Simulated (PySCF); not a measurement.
# UPBE0/STO-3G run of CH4N (methyl amino radical)

What is the vertical ionisation energy of CH4N (methyl amino radical) at UPBE0/STO-3G? Input form: a Python script.

Program for the calculation: PySCF 2.14.0.

4 further runs of the same task are left out: 4 set aside as unsound or not needed.

### Step 1. The molecule

CH4N: 6 atoms, total charge 0, spin state doublet. As SMILES, `C[NH]`. The coordinates come from a PBE0-D4/def2-TZVP relaxation.

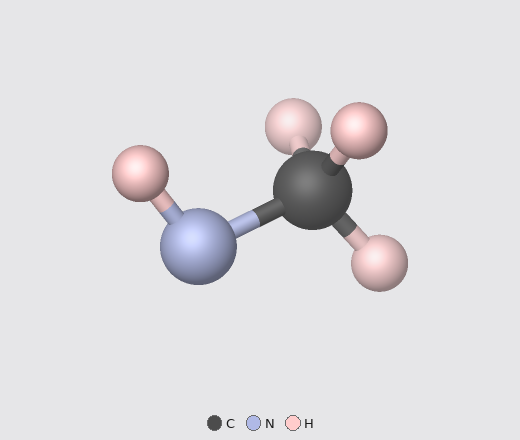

Viewed from a chosen angle; carbon dark grey, nitrogen light blue, hydrogen pink.

### Step 2. The energy at UPBE0/STO-3G

File run.py:

```python
# C[NH]
from pyscf import gto, dft

molecule = gto.Mole()
molecule.atom = [
    ('C', (-0.068100, -0.273300, -0.237300)),
    ('N', (-0.284200, 0.423100, 0.992400)),
    ('H', (-0.267300, 0.373500, -1.106000)),
    ('H', (-0.712900, -1.151300, -0.303700)),
    ('H', (0.978900, -0.597100, -0.342200)),
    ('H', (0.353600, 1.225100, 0.996700)),
]
molecule.verbose = 3
molecule.spin = 1
molecule.max_memory = 1860
molecule.basis = 'sto-3g'
molecule.build()

myscf = dft.UKS(molecule, xc='pbe0')
myscf.conv_tol = 1e-10
myscf.grids.level = 5
myscf.kernel()
if not myscf.converged:
    myscf = myscf.newton().run(myscf.mo_coeff, myscf.mo_occ)

energy = myscf.e_tot
print('E = %.10f Eh' % energy)
```

Launch:

```
$ OMP_NUM_THREADS=1 python run.py
```

What it wrote:

```text
converged SCF energy = -93.8785782858764  <S^2> = 0.75270766  2S+1 = 2.0027058
E = -93.8785782859 Eh
```

Wall time 3.3 s (1 thread of Arm Neoverse V2, shared host); peak memory 0.18 GiB.

### Step 3. The singlet cation

File calc.py:

```python
from pyscf import gto, dft

mol = gto.Mole()
mol.atom = '''
C     -0.128690    -0.516462    -0.448432
N     -0.537060     0.799543     1.875364
H     -0.505124     0.705813    -2.090037
H     -1.347186    -2.175642    -0.573910
H      1.849853    -1.128355    -0.646664
H      0.668207     2.315103     1.883490
'''
mol.max_memory = 1860
mol.verbose = 4
mol.charge = 1
mol.basis = 'sto-3g'
mol.unit = 'bohr'
mol.build()

calc0 = dft.RKS(mol)
calc0.xc = 'pbe0'
calc0.conv_tol = 1e-10
calc0.grids.level = 5
calc0.kernel()
if not calc0.converged:
    calc0 = calc0.newton().run(calc0.mo_coeff, calc0.mo_occ)

e_tot = calc0.e_tot
print(f'total energy: {e_tot:.8f} hartree')
```

Launch:

```
$ OMP_NUM_THREADS=1 python calc.py
```

What it wrote:

```text
PySCF version 2.14.0

[... 71 lines left out ...]
converged SCF energy = -93.5334751716073
total energy: -93.53347517 hartree
```

Run time: 2 s. Hardware: 1 thread of Arm Neoverse V2, shared host; peak memory 0.18 GiB.

### Step 4. Summary of results

At UPBE0/STO-3G:

```
                                          quantity         value
                        doublet CH4N: total energy  -93.87858 Eh
                       doublet CH4N: dipole moment        1.82 D
  doublet CH4N: HOMO energy (highest over α and β)      -4.80 eV
   doublet CH4N: LUMO energy (lowest over α and β)       1.46 eV
                                doublet CH4N: ⟨S²⟩         0.753
                      singlet cation: total energy  -93.53348 Eh
                       singlet cation: HOMO energy     -16.55 eV
                       singlet cation: LUMO energy     -12.89 eV
                     singlet cation: HOMO–LUMO gap       3.66 eV
vertical ionisation energy (to the singlet cation)      9.391 eV
```

**Reading.** Removing an electron at fixed nuclei costs 9.39 eV (217 kcal/mol). Only the singlet of the ionised species was computed; a triplet could lie lower. In a minimal basis such a difference can be off by several eV, whatever the method. Mulliken charges (doublet CH4N) run from -0.24 on N2 to +0.15 on H6; they depend strongly on the basis. Mulliken charges (singlet cation) run from -0.19 on C1 to +0.33 on H6; they depend strongly on the basis.
